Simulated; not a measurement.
**LuRu2Si2: single-point calculation**

- system: LuRu2Si2 (I4/mmm, 5 atoms in the cell)
- method: DFT, RPBE, plane waves, PAW, no spin polarisation

The structure was built on a prototype by a generator; it need not be a known phase. Figures and captions count atoms from 1; the log counts them from 0 in places.

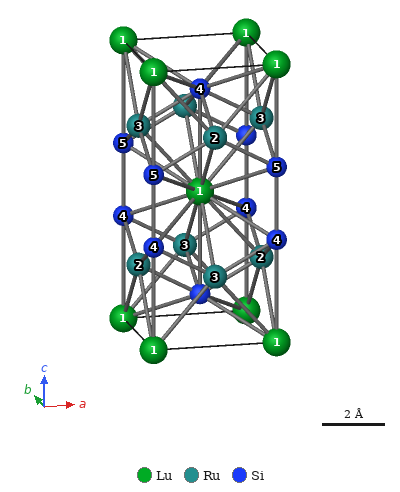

**Figure 1.** The input geometry (ball-and-stick view of the cell 2 times as large as that of the calculation, set on its symmetry axes, seen slightly off an axis; atoms are numbered from 1 in the order of the input).

Input file
```yaml
crystal:
  lattice:
    - [-2.0695117043, 2.0695117043, 4.7034346069]
    - [2.0695117043, -2.0695117043, 4.7034346069]
    - [2.0695117043, 2.0695117043, -4.7034346069]
  atoms:
    - { symbol: Lu, position: [0.0, 0.0, 0.0] }
    - { symbol: Ru, position: [0.75, 0.25, 0.5] }
    - { symbol: Ru, position: [0.25, 0.75, 0.5] }
    - { symbol: Si, position: [0.3692863889, 0.3692863889, 0.0] }
    - { symbol: Si, position: [0.6307136111, 0.6307136111, 0.0] }
basis:
  ecutwfc: 500
  ecutrho_ratio: 4
kpoints:
  mp_grid: { grid: [10, 10, 10] }
hamiltonian:
  xc: rpbe
scf:
  occupations: { method: gaussian, width: 0.05 }
  n_extra_bands: 16
output:
  forces: true
  stress: true
  write_density: true
  write_potential: true
  elf: true
  volumetric_format: npy
```

Launched with:
```bash
dft run input.yaml --threads 4 --pin off --max-ram 8192MiB --backend cpu --events-out ev --progress --plain --runs-dir out
```

The program's output
```
scf.n_extra_bands = 16 over 33 filled bands (N_el = 65.0): the run solves 49 bands
Engine: dft, aarch64-unknown-linux-gnu
Pseudopotentials: kind: paw
Pseudopotential: Lu, paw, valence charge 25, recommended cutoff 420 eV (normal), Lu.paw
Pseudopotential: Ru, paw, valence charge 16, recommended cutoff 420 eV (normal), Ru.paw
Pseudopotential: Si, paw, valence charge 4, recommended cutoff 420 eV (normal), Si.paw
Functional definition: RPBE
  parameter kappa = 0.804
  parameter beta = 0.06672455060314922
  exchange = rpbe_x(kappa = kappa, mu = beta*pi^2/3)
  correlation = pbe_c(beta = beta)
Crystal: 5 atoms, lattice volume = 80.577 Å³
Basis set: ecut = 500 eV, 2025 PW (Γ), exchange–correlation on 90×90×90 points (8 copies of the dense FFT grid, shifted against one another)
Bands: 49, of which v1, the nominal top of the filled ones, is band 33 counted from 1 (32 counted from 0)
Symmetry: 16 space group operations
Space group: I4/mmm (ITA 139), of the structure as read, at distance tolerance 4.3e-5 Å
k-points: 102 of 1000
Non-local potential: Lu, projectors of the file, l = 0: 3, l = 1: 2, l = 2: 2, l = 3: 3
Non-local potential: Ru, projectors of the file, l = 0: 3, l = 1: 2, l = 2: 2, l = 3: 1
Non-local potential: Si, projectors of the file, l = 0: 2, l = 1: 2, l = 2: 2
PAW form: soft (Blöchl's): semilocal exchange-correlation on the pseudo side does not see the compensation charge
PAW frozen core: Lu, regenerated for the run's functional, and the local potential with it (the file was generated under x = pbe(κ = 0.804, μ = 0.2195149727645171), c = pbe(β = 0.06672455060314922))
PAW frozen core: Ru, regenerated for the run's functional, and the local potential with it (the file was generated under x = pbe(κ = 0.804, μ = 0.2195149727645171), c = pbe(β = 0.06672455060314922))
PAW frozen core: Si, regenerated for the run's functional, and the local potential with it (the file was generated under x = pbe(κ = 0.804, μ = 0.2195149727645171), c = pbe(β = 0.06672455060314922))
PAW one-centre angular grid: Lu, 590 points (default); XC on 64 Gauss nodes
PAW one-centre angular grid: Ru, 590 points (default); XC on 64 Gauss nodes
PAW one-centre angular grid: Si, 110 points (default); XC on 64 Gauss nodes
Initial density: superposition of atomic densities (neutral atoms: chi_scale 0, normalization atom), corrected by the library's trained network
Initial wavefunctions: pseudopotential atomic-orbital guess
Functional: x = rpbe, c = pbe(β = 0.06672455060314922)
SCF iter   1: F=—  HF=-27798.672780 eV  |F-HF|=—  |Δ(HF+E_count)|=         —  Δρ=5.59e-3  dr2=3.30e-2  ethr=1.77e-3  ⟨swp⟩=6.4  Hψ=23697  notcnv=0  defer=256
preconditioner: auto → Kerker (q_TF=auto, 2.632 Å⁻¹)  [metal: Δε(μ)=0.014 eV  Ē_g=13.029 eV  σ=0.050 eV  W_gap=0.15  n_scr=30 (ndim 8)  ℏωp=28.4 eV  f_vac=0.000  D(μ)=2.43/eV (n_scr^D=14)]
SCF iter   2: F=—  HF=-27798.663484 eV  |F-HF|=—  |Δ(HF+E_count)|=   9.30e-3  Δρ=3.01e-3  dr2=1.17e-2  ethr=5.08e-5  ⟨swp⟩=2.3  Hψ=9316  notcnv=0  defer=557
SCF iter   3: F=—  HF=-27798.662455 eV  |F-HF|=—  |Δ(HF+E_count)|=   1.03e-3  Δρ=1.13e-3  dr2=8.95e-4  ethr=1.79e-5  ⟨swp⟩=2.0  Hψ=5960  notcnv=0  defer=557
SCF iter   4: F=—  HF=-27798.661310 eV  |F-HF|=—  |Δ(HF+E_count)|=   1.15e-3  Δρ=5.66e-4  dr2=4.17e-4  ethr=1.38e-6  ⟨swp⟩=3.0  Hψ=7628  notcnv=0  defer=557
SCF iter   5: F=—  HF=-27798.661209 eV  |F-HF|=—  |Δ(HF+E_count)|=   1.00e-4  Δρ=2.17e-4  dr2=9.37e-5  ethr=6.41e-7  ⟨swp⟩=2.0  Hψ=6713  notcnv=0  defer=715
SCF iter   6: F=—  HF=-27798.661375 eV  |F-HF|=—  |Δ(HF+E_count)|=   1.65e-4  Δρ=7.82e-5  dr2=4.35e-6  ethr=1.44e-7  ⟨swp⟩=2.0  Hψ=6563  notcnv=0  defer=715
SCF iter   7: F=—  HF=-27798.661374 eV  |F-HF|=—  |Δ(HF+E_count)|=   1.54e-7  Δρ=1.69e-5  dr2=2.71e-7  ethr=6.69e-9  ⟨swp⟩=2.6  Hψ=7280  notcnv=0  defer=715
SCF iter   8: F=-27798.661374 eV  HF=-27798.661374 eV  |F-HF|=8.20e-9  |Δ(HF+E_count)|=   1.37e-7  Δρ=3.74e-6  dr2=1.19e-8  ethr=1.54e-10  ⟨swp⟩=17.6  Hψ=53412  notcnv=0
SCF 1 converged in 8 iterations: F = -27798.661374 eV  dr2 = 1.19e-8
  greatest PAW one-centre occupation: 0.998 electrons in one spin orbital (limit 2), on the Ru atom at site 2 (counted from 0), in its partial waves of l = 0
```

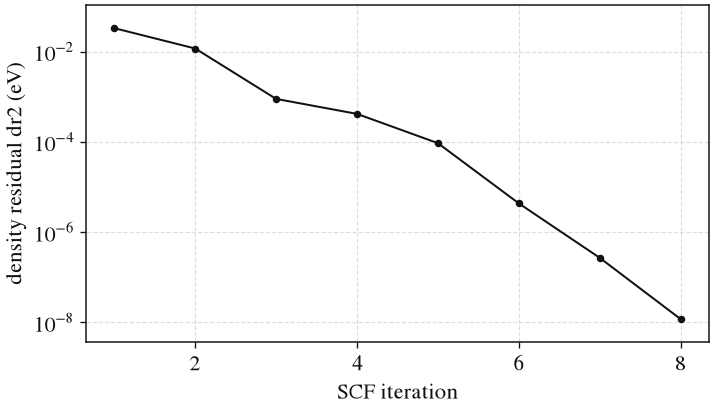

**Figure 2.** Convergence of the self-consistent field: density residual dr2 against the SCF iteration. The residual falls at every step.

```
SCF converged after 8 iterations
Free energy (F): -27798.661374 eV
Harris-Foulkes:  -27798.661374 eV  (|F-HF|=8.20e-9)
Internal energy: -27798.658424 eV  (E = F + TS)
E sigma→0 (E₀):  -27798.659899 eV
Entropy (-TS):   -0.002950 eV (-0.590 meV/atom)
Fermi energy:    16.350734 eV
--- Per-component energies (eV) ---
  E_band       = -164.227686
  E_kinetic    = 1541.329308
  E_local      = -10381.348134  (includes V_loc(G=0)·N_el)
  E_nonlocal   = 1310.480729
  E_hartree    = 4148.294581
  E_xc         = -716.439357
  E_vxc        = -837.692197  (∫ρ·V_xc dr)
  E_paw        = -15354.215339  (= ΣΔE_a)
  E_vpaw       = -93.580799  (= ΣTr[D̂ρ^β])
  E_aug_tail   = 0.000246  (compensation charges beyond the density's cutoff)
  E_ewald      = -8346.350440
  E_core_change = -0.410018  (= ΣΔE_core)
  E_smearing   = -0.002950  (= −TS)
  E_closure    = 0.000000  (closes the sum)
  Σ components = -27798.661374   (vs F -27798.661374, Δ=0.00e0)
--- Forces (eV/Å), atoms counted from 1 ---
  atom   1  Lu     0.00000000     0.00000000    -0.00000000
  atom   2  Ru     0.00000000     0.00000000     0.00000000
  atom   3  Ru    -0.00000000     0.00000000     0.00000000
  atom   4  Si     0.00000000    -0.00000000     0.34399378
  atom   5  Si     0.00000000    -0.00000000    -0.34399378
  max |Σ_I F_I| component: 2.08e-17 eV/Å
--- Stress (GPa, compression-positive) ---
        6.362980       0.000000      -0.000000
        0.000000       6.362980      -0.000000
       -0.000000      -0.000000       5.868514
  P = ⅓ Tr σ = 6.1982 GPa (61.982 kbar)
--- Band table (eV; the first three rows and the last of 102) ---
  k-point 0: bands = ["-55.7218", "-55.6799", "-39.7230", "-25.9348", "-25.9348", "-25.7046", "-25.7046", "-25.7022", "-25.6460", "-10.4172", "-10.4172", "-10.3058", "5.7330", "8.9531", "10.6251", "11.4702", "11.4702", "11.5331", "11.5497", "11.5497", "11.5562", "11.6032", "12.3416", "12.3416", "12.4745", "14.3111", "14.6968", "14.6968", "15.6279", "15.7300", "16.0560", "16.0560", "16.1586", "16.5238", "17.8439", "19.6701", "19.6701", "19.7938", "20.5026", "21.0287", "22.8611", "23.0844", "23.0844", "24.3223", "25.3011", "25.3011", "26.5948", "27.2399", "27.5554"]
  k-point 1: bands = ["-55.7198", "-55.6818", "-39.7229", "-25.9382", "-25.9109", "-25.7302", "-25.7023", "-25.6993", "-25.6486", "-10.4216", "-10.4205", "-10.3054", "5.9067", "9.0361", "10.7874", "11.4489", "11.4830", "11.5341", "11.5516", "11.5522", "11.5536", "11.6027", "12.0158", "12.4269", "12.6891", "13.8280", "14.3664", "15.2288", "15.3869", "15.7534", "15.8901", "15.9393", "15.9767", "16.4512", "18.0367", "18.5132", "20.0269", "20.1961", "21.0485", "21.9726", "22.3178", "22.6142", "23.9450", "24.3502", "24.9591", "25.2597", "26.2691", "27.1752", "27.3249"]
  k-point 2: bands = ["-55.7145", "-55.6870", "-39.7226", "-25.9469", "-25.8479", "-25.7970", "-25.6963", "-25.6918", "-25.6553", "-10.4323", "-10.4290", "-10.3046", "6.3717", "9.2486", "10.9587", "11.4458", "11.5032", "11.5371", "11.5424", "11.5518", "11.5621", "11.6017", "11.7851", "12.6713", "13.0088", "13.3485", "13.3961", "15.2002", "15.4818", "15.5623", "15.5932", "15.6893", "15.7965", "16.3038", "17.9262", "18.2855", "20.2742", "20.8133", "21.5566", "21.6929", "22.5128", "22.6733", "24.0485", "24.2042", "24.8328", "25.3332", "27.1293", "27.6078", "27.6812"]
  k-point 101: bands = ["-55.7218", "-55.6799", "-39.7232", "-25.9350", "-25.9350", "-25.7045", "-25.7045", "-25.7015", "-25.6454", "-10.4154", "-10.4154", "-10.3166", "6.9369", "7.4190", "10.5769", "11.4932", "11.4932", "11.5195", "11.5365", "11.5533", "11.5721", "11.5721", "12.3647", "12.3647", "12.6101", "13.7612", "13.9632", "14.0761", "14.0761", "16.2461", "16.6848", "16.6848", "17.5638", "17.8434", "19.1084", "19.1791", "19.9275", "20.8194", "20.8194", "21.5556", "22.4518", "22.4518", "22.9185", "22.9185", "23.2252", "23.9682", "25.2882", "25.8692", "29.3880"]
```

File rho_z.tsv
```
# z_ang	rho[e/angstrom^3]
# format = dft-planar-average/11
# lattice	-2.069511704	2.069511704	4.703434607
# lattice	2.069511704	-2.069511704	4.703434607
# lattice	2.069511704	2.069511704	-4.703434607
# sites	5
# site	71	0.000000000	0.000000000	0.000000000
# site	44	0.000000000	2.069511704	2.351717303
# site	44	2.069511704	0.000000000	2.351717303
# site	14	0.000000000	0.000000000	3.473828763
# site	14	0.000000000	0.000000000	5.933040451
0.000000	1.219185e0
0.123104	1.197474e0
0.246208	1.135746e0
0.369312	1.043363e0
0.492416	9.333008e-1
0.615520	8.190396e-1
0.738624	7.118966e-1
0.861728	6.198243e-1
0.984832	5.477462e-1
1.107936	4.985628e-1
1.231040	4.738832e-1
1.354144	4.741943e-1
1.477248	4.987365e-1
1.600352	5.453433e-1
1.723456	6.102890e-1
1.846560	6.882155e-1
1.969664	7.723858e-1
2.092768	8.554522e-1
2.215872	9.306121e-1
2.338976	9.927468e-1
2.462080	1.039093e0
2.585184	1.069138e0
2.708288	1.083714e0
2.831392	1.083714e0
2.954496	1.069138e0
3.077600	1.039093e0
3.200704	9.927468e-1
3.323808	9.306121e-1
3.446912	8.554522e-1
3.570016	7.723858e-1
3.693120	6.882155e-1
3.816224	6.102890e-1
3.939328	5.453433e-1
4.062432	4.987365e-1
4.185536	4.741943e-1
4.308640	4.738832e-1
4.431744	4.985628e-1
4.554848	5.477462e-1
4.677952	6.198243e-1
4.801056	7.118966e-1
4.924160	8.190396e-1
5.047264	9.333008e-1
5.170368	1.043363e0
5.293472	1.135746e0
5.416576	1.197474e0
```

File v_z.tsv
```
# z_ang	v_es[eV]	v_tot[eV]
# format = dft-planar-average/11
# xc	rpbe
# density_cutoff_ev	2000
# datasets	Lu=:simpson_from_first_knot:soft:shift=445978	Ru=:simpson_from_first_knot:soft:shift=349462	Si=:simpson_from_first_knot:soft:shift=726577
# lattice	-2.069511704	2.069511704	4.703434607
# lattice	2.069511704	-2.069511704	4.703434607
# lattice	2.069511704	2.069511704	-4.703434607
# sites	5
# site	71	0.000000000	0.000000000	0.000000000
# site	44	0.000000000	2.069511704	2.351717303
# site	44	2.069511704	0.000000000	2.351717303
# site	14	0.000000000	0.000000000	3.473828763
# site	14	0.000000000	0.000000000	5.933040451
0.000000	2.427055e0	-9.996101e0
0.123104	2.530108e0	-9.876470e0
0.246208	2.834200e0	-9.520350e0
0.369312	3.324180e0	-8.939332e0
0.492416	3.975269e0	-8.158658e0
0.615520	4.754850e0	-7.216946e0
0.738624	5.623601e0	-6.165644e0
0.861728	6.534156e0	-5.074129e0
0.984832	7.419070e0	-4.042124e0
1.107936	8.194824e0	-3.183191e0
1.231040	8.783423e0	-2.583924e0
1.354144	9.125998e0	-2.284613e0
1.477248	9.191560e0	-2.286735e0
1.600352	8.984303e0	-2.567090e0
1.723456	8.546194e0	-3.080154e0
1.846560	7.945311e0	-3.758593e0
1.969664	7.252017e0	-4.528488e0
2.092768	6.525426e0	-5.326664e0
2.215872	5.821591e0	-6.098739e0
2.338976	5.191391e0	-6.798215e0
2.462080	4.677042e0	-7.381267e0
2.585184	4.312879e0	-7.803100e0
2.708288	4.123847e0	-8.025328e0
2.831392	4.123847e0	-8.025328e0
2.954496	4.312879e0	-7.803100e0
3.077600	4.677042e0	-7.381267e0
3.200704	5.191391e0	-6.798215e0
3.323808	5.821591e0	-6.098739e0
3.446912	6.525426e0	-5.326664e0
3.570016	7.252017e0	-4.528488e0
3.693120	7.945311e0	-3.758593e0
3.816224	8.546194e0	-3.080154e0
3.939328	8.984303e0	-2.567090e0
4.062432	9.191560e0	-2.286735e0
4.185536	9.125998e0	-2.284613e0
4.308640	8.783423e0	-2.583924e0
4.431744	8.194824e0	-3.183191e0
4.554848	7.419070e0	-4.042124e0
4.677952	6.534156e0	-5.074129e0
4.801056	5.623601e0	-6.165644e0
4.924160	4.754850e0	-7.216946e0
5.047264	3.975269e0	-8.158658e0
5.170368	3.324180e0	-8.939332e0
5.293472	2.834200e0	-9.520350e0
5.416576	2.530108e0	-9.876470e0
```

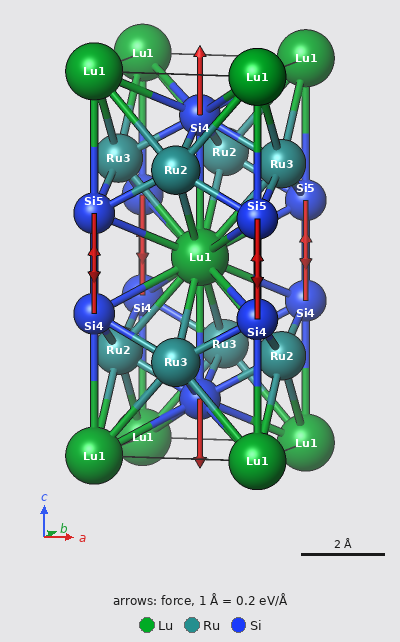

**Figure 3.** Forces on the atoms as red arrows (ball-and-stick view of the cell 2 times as large as that of the calculation, set on its symmetry axes, seen slightly off an axis; atoms are numbered from 1 in the order of the input). The largest act on Si4, Si5 (0.34 eV/Å). The geometry is not a stationary point of this energy.

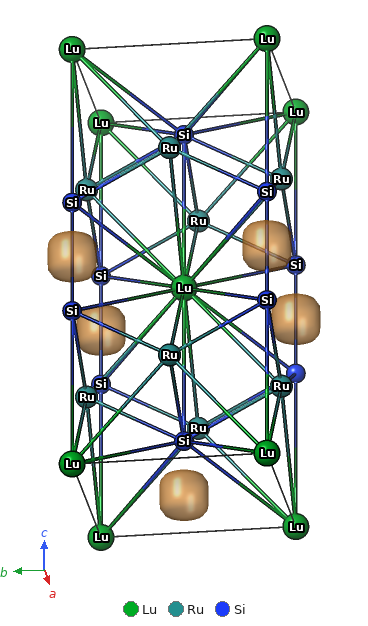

**Figure 4.** Isosurface of the electron localisation function at 0.75 (orange), seen at an oblique angle. Core shells and regions of very low density are left out. Sticks mark near contacts. The outline is the cell set on symmetry axes. Profiles from the grid: Si–Ru (2.35 Å): the ELF is about 0.45 at the midpoint. Si–Si (2.46 Å): the ELF peaks at about 0.85 between the atoms (localised, shared-pair bonding). In a PAW calculation such maps are meaningful between the atoms, not at the nuclei.

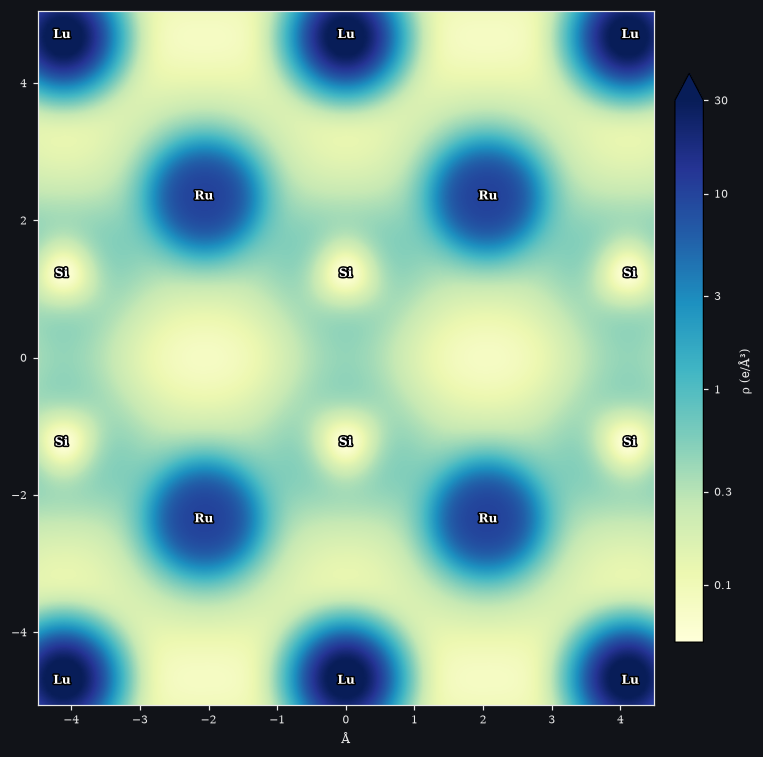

**Figure 5.** Valence pseudo-density on the (010) plane of the conventional cell. Si–Ru (2.35 Å): ρ at the midpoint is about 0.61 e/Å³. Si–Si (2.46 Å): ρ at the midpoint is about 0.44 e/Å³, a local maximum along the line. Lu–Ru (3.13 Å): ρ is about 0.18 e/Å³ halfway. Lu–Si (3.47 Å): ρ at the midpoint is about 0.14 e/Å³. Away from the nuclei the density in this plane falls to 0.08 e/Å³ at its lowest.

Summary

```tsv
quantity	value
outcome	converged
space group (tolerance 0.01 Å)	I4/mmm (139)
electrons treated	65
free energy	−27798.6614 eV
Fermi energy	16.351 eV
pressure	6.20 GPa
largest force (length of the vector)	0.344 eV/Å
hardware	4 threads of Arm Neoverse V1, 24 GiB of memory available, shared host
wall time	11 s (CPU time 41 s)
peak memory	0.75 GiB
```

Remarks

Settings chosen away from the usual ones: hamiltonian.xc = "rpbe", scf.n_extra_bands = 16. The cell is under a pressure of 6.2 GPa at this level, so it is not at its equilibrium volume.
